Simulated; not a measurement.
Geometry relaxation of SiHCl2F

SiHCl2F, computed with RKS B3LYP/def2-mTZVP.

The input holds or restrains some coordinates. It belongs to a series of runs on one base structure; here: pulled along the bonds that form and break, towards end B. Figures and captions count atoms from 1; the log counts them from 0 in places.

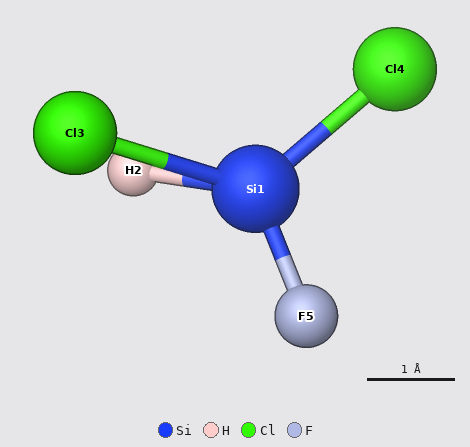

Fig. 1: The input geometry (ball-and-stick view, seen on its broad side; atoms are numbered from 1 in the order of the input).

Summary

```json
{"quantity": "outcome", "value": "converged under the restraints of the input"}
{"quantity": "total energy", "value": "−35661.1581 eV"}
{"quantity": "mean-field energy", "value": "−35661.1581 eV"}
{"quantity": "largest force (length of the vector) at the end, held atoms and coordinates included", "value": "0.986 eV/Å"}
{"quantity": "hardware", "value": "2 threads of Arm Neoverse V1, 24 GiB of memory available, shared host"}
{"quantity": "wall time", "value": "22 s (CPU time 41 s)"}
{"quantity": "peak memory", "value": "0.17 GiB"}
```

The input
```yaml
crystal:
  periodic: [false, false, false]
  atoms:
    - { symbol: Si, position_ang: [0.0, 0.0, 0.0] }
    - { symbol: H, position_ang: [0.6625, 0.0, 1.522] }
    - { symbol: Cl, position_ang: [2.2646, 0.0, 0.5484] }
    - { symbol: Cl, position_ang: [-1.0032, 1.7381, -0.7093] }
    - { symbol: F, position_ang: [-0.7489, -1.2974, -0.5295] }
basis:
  gaussian: { orbitals: def2-mTZVP }
hamiltonian:
  xc: b3lyp
relax:
  f_tol: 0.15
  max_steps: 25
  restrain:
    - { distance: [1, 2], at: 1.37, k: 30.0 }
    - { distance: [0, 1], at: 2.66, k: 30.0 }
    - { distance: [0, 2], at: 3.33, k: 30.0 }
output:
  orbitals: {}
```

Command:
```bash
dft run input.yaml --threads 2 --pin off --max-ram 3072MiB --backend cpu --events-out ev --progress --plain --runs-dir out
```

Log
```
The last accepted step is kept in [file] (removed where the run ends without a failure and the disk answers)
Engine: dft, aarch64-unknown-linux-gnu
Functional definition: B3LYP
  parameter a0 = 0.2
  parameter ax = 0.72
  parameter ac = 0.81
  exchange = (1 - a0 - ax)*slater_x + ax*b88_x + a0*exact_x
  correlation = (1 - ac)*vwn_rpa_c + ac*lyp_c
828 factors; integrals over basis functions are off by at most 4.2e-4 eV
mean field evaluation 1: about -35657.8969 eV, gradient 3.7e1 eV
mean field evaluation 2: about -35653.0407 eV, gradient 6.7e1 eV
mean field evaluation 4: about -35660.2775 eV, gradient 1.7e0 eV
mean field evaluation 8: about -35660.2973 eV, gradient 1.4e-1 eV
mean field evaluation 16: about -35660.2973 eV, gradient 5.8e-5 eV
mean field -35660.29730577 eV, -1310.4917545695 hartree, gradient 5.8e-5 eV, S^2 0.000000; 0 other end points of the search recorded, 0 dependent functions left out
the calculation of the forces begins
reference -35660.29754363 eV, -1310.4917633104 hartree; 29, 29 occupied and 59, 59 virtual orbitals, 828 factors
relax step   1: F+E_penalty+E_count = -35660.29730577 eV  Δ(F+E_penalty+E_count) = +0.000e0 eV  max|allowed force component| = 4.130e0 eV/Å  E_restraint = 33.82157035 eV  max|allowed force component, restraints' pulls added| = 4.008e1 eV/Å  Δτ_max = 0.0000 Å  (27 SCF iters, accepted)
  distance H 1 - Cl 2 = 1.8747 Å
  distance Si 0 - H 1 = 1.6599 Å
  distance Si 0 - Cl 2 = 2.3301 Å
these checks for a lower state are left out or cut short: starts, cluster_reference, orbital_swaps, neighbouring_geometries, increment
828 factors; integrals over basis functions are off by at most 4.2e-4 eV
mean field -35659.05435205 eV, -1310.4460768625 hartree, gradient 2.4e-5 eV, S^2 0.000000; 0 other end points of the search recorded, 0 dependent functions left out
[... from here on the field's lines of each further geometry are left out, up to the last ...]
relax step   2: F+E_penalty+E_count = -35659.05435205 eV  Δ(F+E_penalty+E_count) = +1.243e0 eV  max|allowed force component| = 5.477e0 eV/Å  E_restraint = 19.02690753 eV  max|allowed force component, restraints' pulls added| = 2.965e1 eV/Å  Δτ_max = 0.1960 Å  (36 SCF iters, accepted)
relax step   3: F+E_penalty+E_count = -35658.44456891 eV  Δ(F+E_penalty+E_count) = +6.098e-1 eV  max|allowed force component| = 5.013e0 eV/Å  E_restraint = 7.98440235 eV  max|allowed force component, restraints' pulls added| = 1.826e1 eV/Å  Δτ_max = 0.1948 Å  (36 SCF iters, accepted)
relax step   4: F+E_penalty+E_count = -35659.16634777 eV  Δ(F+E_penalty+E_count) = -7.218e-1 eV  max|allowed force component| = 3.812e0 eV/Å  E_restraint = 1.41332064 eV  max|allowed force component, restraints' pulls added| = 9.167e0 eV/Å  Δτ_max = 0.1998 Å  (34 SCF iters, accepted)
relax step   5: F+E_penalty+E_count = -35660.32908256 eV  Δ(F+E_penalty+E_count) = -1.163e0 eV  max|allowed force component| = 1.930e0 eV/Å  E_restraint = 0.04255457 eV  max|allowed force component, restraints' pulls added| = 2.379e0 eV/Å  Δτ_max = 0.1989 Å  (29 SCF iters, accepted)
relax step   6: F+E_penalty+E_count = -35660.82419225 eV  Δ(F+E_penalty+E_count) = -4.951e-1 eV  max|allowed force component| = 1.644e0 eV/Å  E_restraint = 0.00650361 eV  max|allowed force component, restraints' pulls added| = 1.644e0 eV/Å  Δτ_max = 0.1955 Å  (35 SCF iters, accepted)
relax step   7: F+E_penalty+E_count = -35661.07523194 eV  Δ(F+E_penalty+E_count) = -2.510e-1 eV  max|allowed force component| = 1.397e0 eV/Å  E_restraint = 0.01981302 eV  max|allowed force component, restraints' pulls added| = 1.114e0 eV/Å  Δτ_max = 0.1949 Å  (29 SCF iters, accepted)
relax step   8: F+E_penalty+E_count = -35661.13874729 eV  Δ(F+E_penalty+E_count) = -6.352e-2 eV  max|allowed force component| = 8.609e-1 eV/Å  E_restraint = 0.01641578 eV  max|allowed force component, restraints' pulls added| = 6.364e-1 eV/Å  Δτ_max = 0.0732 Å  (28 SCF iters, accepted)
relax step   9: F+E_penalty+E_count = -35661.15443053 eV  Δ(F+E_penalty+E_count) = -1.568e-2 eV  max|allowed force component| = 8.809e-1 eV/Å  E_restraint = 0.01498929 eV  max|allowed force component, restraints' pulls added| = 4.894e-2 eV/Å  Δτ_max = 0.0693 Å  (28 SCF iters, accepted)
relax step  10: F+E_penalty+E_count = -35661.14454195 eV  Δ(F+E_penalty+E_count) = +9.889e-3 eV  max|allowed force component| = 8.643e-1 eV/Å  E_restraint = 0.03083690 eV  max|allowed force component, restraints' pulls added| = 9.609e-1 eV/Å  Δτ_max = 0.1950 Å  (34 SCF iters, rejected (line search))
relax step  11: F+E_penalty+E_count = -35661.15641959 eV  Δ(F+E_penalty+E_count) = -1.989e-3 eV  max|allowed force component| = 8.678e-1 eV/Å  E_restraint = 0.01504608 eV  max|allowed force component, restraints' pulls added| = 1.893e-1 eV/Å  Δτ_max = 0.0958 Å  (29 SCF iters, accepted)
the calculation of the forces begins
reference -35661.15810884 eV, -1310.5233884989 hartree; 29, 29 occupied and 59, 59 virtual orbitals, 828 factors
relax step  12: F+E_penalty+E_count = -35661.15785994 eV  Δ(F+E_penalty+E_count) = -1.440e-3 eV  max|allowed force component| = 8.588e-1 eV/Å  E_restraint = 0.01513333 eV  max|allowed force component, restraints' pulls added| = 8.666e-3 eV/Å  Δτ_max = 0.0265 Å  (29 SCF iters, accepted)
  distance H 1 - Cl 2 = 1.3387 Å
  distance Si 0 - H 1 = 2.6644 Å
  distance Si 0 - Cl 2 = 3.3334 Å
```

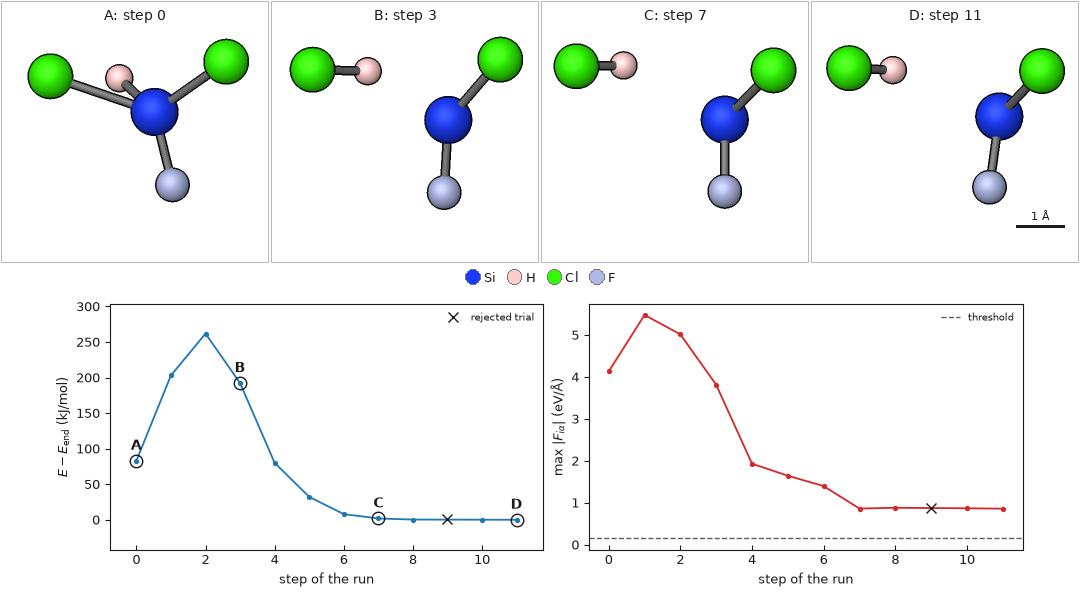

Fig. 2: Frames of the restrained relaxation (ball-and-stick view, seen at a tilt) above the curves, on which the letters mark them (the first geometry is step 0 here and step 1 in the log).

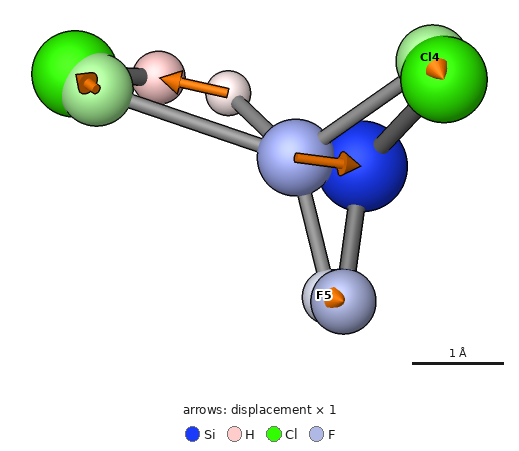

Fig. 3: Start (faint) and end (solid) with the displacements as orange arrows, at true length (ball-and-stick view, seen at a tilt). The two geometries are laid on each other by the best rigid fit. Over 11 geometry steps the energy falls by 83.0 kJ/mol. Largest force component: 4.1 eV/Å at the start, 0.86 eV/Å at the end. The line search rejected the trial step at point 9 (counted from 0) and went back. The atom that moves furthest after the best rigid fit is Si1 (0.80 Å). By element the largest moves are Si 0.80 Å, H 0.79 Å, Cl 0.39 Å, F 0.37 Å. Among the contacts that change: Si1–H2 1.660 → 2.664 Å, Si1–Cl3 2.330 → 3.333 Å, H2–Cl3 1.875 → 1.339 Å, Si1–F5 1.589 → 1.616 Å. New bonds form: H2–Cl3 (1.87 → 1.34 Å). Bonds break: Si1–Cl3 (2.33 → 3.33 Å), Si1–H2 (1.66 → 2.66 Å). Among the angles that change: Cl4–Si1–F5 109.5° → 101.3°. (Atoms are counted from 1 in the order of the input.)

```
828 factors; integrals over basis functions are off by at most 7.0e-4 eV
mean field -35661.15785994 eV, -1310.5233793517 hartree, gradient 9.8e-6 eV, S^2 0.000000; 1 other end points of the search recorded, 0 dependent functions left out
the calculation of the forces begins
reference -35661.15810884 eV, -1310.5233884989 hartree; 29, 29 occupied and 59, 59 virtual orbitals, 828 factors
Total energy: -35661.15810884 eV, -1310.5233884989 hartree
Atom 0 at    -0.775840     0.017157     0.177332 Å, force    -0.204766     0.009166    -0.104279 eV/Å
Atom 1 at     1.404410    -0.080379     1.705715 Å, force     0.858819     0.062296    -0.481306 eV/Å
Atom 2 at     2.476175     0.016244     0.909370 Å, force    -0.653681    -0.068747     0.579721 eV/Å
Atom 3 at    -1.113207     1.680402    -1.067483 Å, force    -0.000817    -0.008666     0.003474 eV/Å
Atom 4 at    -0.816539    -1.192725    -0.893333 Å, force     0.000445     0.005951     0.002390 eV/Å
Dipole moment:    -0.107379    -0.056502     0.448972 e Å
```

Trajectory as extended XYZ (Å, eV, eV/Å), 12 frames, from step=1 to step=12
```
5
Properties=species:S:1:pos:R:3:forces:R:3 step=1 energy=-35660.29731
Si    0.0000    0.0000    0.0000    1.0502   1.1122   4.1303
H     0.6625    0.0000    1.5220   -3.5940  -0.0050  -0.9510
Cl    2.2646    0.0000    0.5484    1.1718  -0.0413  -2.4831
Cl   -1.0032    1.7381   -0.7093    0.9074  -1.0727  -0.0580
F    -0.7489   -1.2974   -0.5295    0.4647   0.0067  -0.6381
5
Properties=species:S:1:pos:R:3:forces:R:3 step=2 energy=-35659.05435
Si   -0.1597    0.0234   -0.1111    1.9811   0.9317   5.4765
H     0.7793    0.0005    1.5915   -1.5090   0.0322  -1.9931
Cl    2.3272    0.0000    0.6168    0.5910  -0.0123  -0.6882
Cl   -1.0068    1.7433   -0.7171   -0.3388   0.6603  -1.1350
F    -0.7650   -1.3264   -0.5485   -0.7244  -1.6119  -1.6602
5
Properties=species:S:1:pos:R:3:forces:R:3 step=3 energy=-35658.44457
Si   -0.3312    0.0402   -0.2020    2.6721   0.5046   5.0132
H     0.9287   -0.0030    1.6229    1.5588   0.0181  -2.2994
Cl    2.3759   -0.0028    0.7148   -0.6728  -0.0202   1.5902
Cl   -1.0187    1.7598   -0.7343   -1.7520   3.0424  -2.0335
F    -0.7797   -1.3536   -0.5698   -1.8061  -3.5448  -2.2705
5
Properties=species:S:1:pos:R:3:forces:R:3 step=4 energy=-35659.16635
Si   -0.4881    0.0520   -0.2664    2.3988  -1.2670   3.8116
H     1.1283   -0.0067    1.6304    2.5493  -0.0048  -1.8636
Cl    2.4118   -0.0065    0.8517   -1.6739  -0.0128   1.9394
Cl   -1.0589    1.8279   -0.7736   -1.8683   3.4169  -2.0788
F    -0.8180   -1.4260   -0.6105   -1.4059  -2.1323  -1.8087
5
Properties=species:S:1:pos:R:3:forces:R:3 step=5 energy=-35660.32908
Si   -0.6159   -0.0062   -0.2134    0.6478   0.3956   1.9303
H     1.3267   -0.0054    1.6438    0.6411  -0.0036  -0.3319
Cl    2.4782   -0.0109    0.9866   -0.2275   0.0006   0.4551
Cl   -1.1366    1.9693   -0.8752   -0.4178  -0.1707  -0.8231
F    -0.8775   -1.5062   -0.7103   -0.6436  -0.2219  -1.2305
5
Properties=species:S:1:pos:R:3:forces:R:3 step=6 energy=-35660.82419
Si   -0.6220   -0.0094   -0.0324   -0.4976  -0.5996  -0.2211
H     1.3892   -0.0022    1.7019    1.1895  -0.0151  -0.6189
Cl    2.5518   -0.0105    1.0105   -0.8654   0.0115   0.7176
Cl   -1.1845    1.8836   -0.9825    0.0823  -1.0410  -0.0659
F    -0.9595   -1.4209   -0.8659    0.0912   1.6442   0.1883
5
Properties=species:S:1:pos:R:3:forces:R:3 step=7 energy=-35661.07523
Si   -0.6669   -0.0282    0.1118   -0.7750  -0.3633  -1.3966
H     1.4458    0.0023    1.7431    0.9252  -0.0178  -0.4694
Cl    2.5593   -0.0086    0.9998   -0.6631   0.0146   0.5678
Cl   -1.1796    1.7337   -1.0522    0.2191  -0.7471   0.4172
F    -0.9836   -1.2585   -0.9709    0.2938   1.1136   0.8810
5
Properties=species:S:1:pos:R:3:forces:R:3 step=8 energy=-35661.13875
Si   -0.6862   -0.0325    0.0894   -0.1739   0.1683   0.4989
H     1.4194    0.0114    1.7218    0.8609  -0.0240  -0.4758
Cl    2.5302   -0.0040    0.9763   -0.5868   0.0199   0.5602
Cl   -1.1327    1.6934   -1.0130   -0.0309   0.0397  -0.1874
F    -0.9557   -1.2276   -0.9429   -0.0693  -0.2038  -0.3960
5
Properties=species:S:1:pos:R:3:forces:R:3 step=9 energy=-35661.15443
Si   -0.7274   -0.0175    0.1431   -0.2703   0.0190  -0.0724
H     1.4182   -0.0098    1.7225    0.8809  -0.0092  -0.4901
Cl    2.5097   -0.0075    0.9466   -0.6451   0.0040   0.5811
Cl   -1.1255    1.6776   -1.0392    0.0123   0.0038  -0.0072
F    -0.9000   -1.2022   -0.9414    0.0222  -0.0176  -0.0114
5
Properties=species:S:1:pos:R:3:forces:R:3 step=10 energy=-35661.14454 accepted=F
Si   -0.8575    0.0171    0.2321   -0.0506  -0.3739  -0.8643
H     1.3909   -0.0570    1.6895    0.7654   0.0094  -0.4048
Cl    2.4306   -0.0165    0.8560   -0.5963  -0.0159   0.5299
Cl   -1.0742    1.6748   -1.0605   -0.0202  -0.0667   0.1618
F    -0.7148   -1.1777   -0.8856   -0.0983   0.4470   0.5774
5
Properties=species:S:1:pos:R:3:forces:R:3 step=11 energy=-35661.15642
Si   -0.7805    0.0107    0.1819   -0.2094  -0.1331  -0.3089
H     1.4037   -0.0540    1.7084    0.8678   0.0279  -0.4882
Cl    2.4737   -0.0018    0.9050   -0.6662  -0.0343   0.5890
Cl   -1.1103    1.6819   -1.0586    0.0049  -0.0398   0.0344
F    -0.8116   -1.1960   -0.9051    0.0029   0.1794   0.1736
5
Properties=species:S:1:pos:R:3:forces:R:3 step=12 energy=-35661.15786
Si   -0.7758    0.0172    0.1773   -0.2048   0.0092  -0.1043
H     1.4044   -0.0804    1.7057    0.8588   0.0623  -0.4813
Cl    2.4762    0.0162    0.9094   -0.6537  -0.0687   0.5797
Cl   -1.1132    1.6804   -1.0675   -0.0008  -0.0087   0.0035
F    -0.8165   -1.1927   -0.8933    0.0004   0.0060   0.0024
```

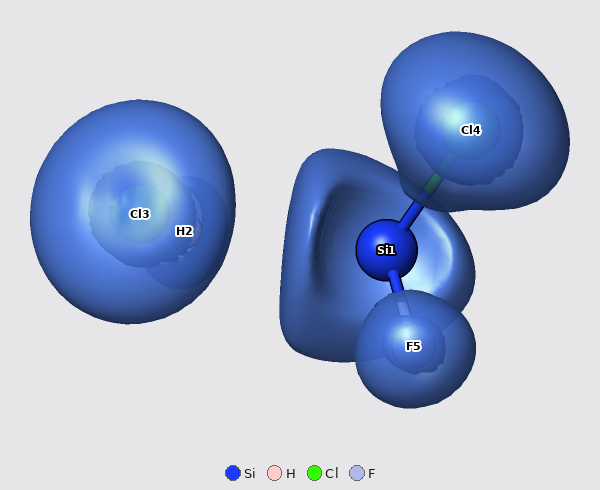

Fig. 4: Isosurface of the ELF at 0.75 (blue), seen face on. Only the valence region is drawn (cores and ρ < 0.01 e/Å³ removed). Values along the shortest contacts: Si1···H2 (2.66 Å): the ELF is only about 0.10 between them; a non-bonded, intermolecular contact. Si–F (1.62 Å): the ELF peaks at about 0.85 between the atoms.

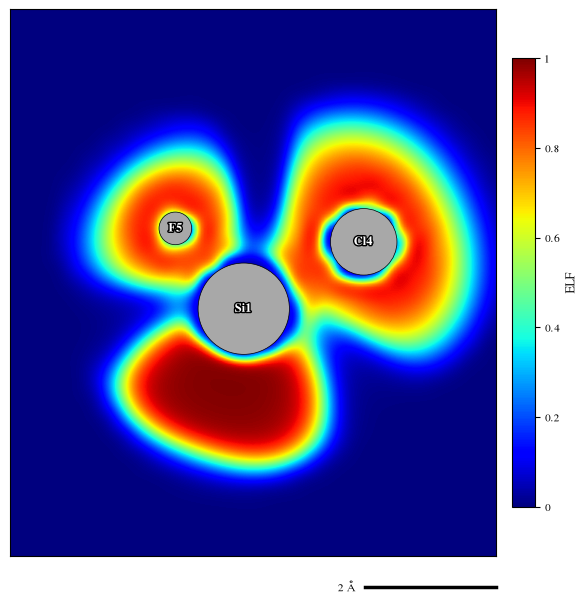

Fig. 5: Electron localisation function on the plane of atoms Cl4, Si1 and F5. Grey discs, where drawn, cover atomic cores. The section cuts through Si, Cl and F sites. Si–F (1.62 Å): the ELF peaks at about 0.85 between the atoms.
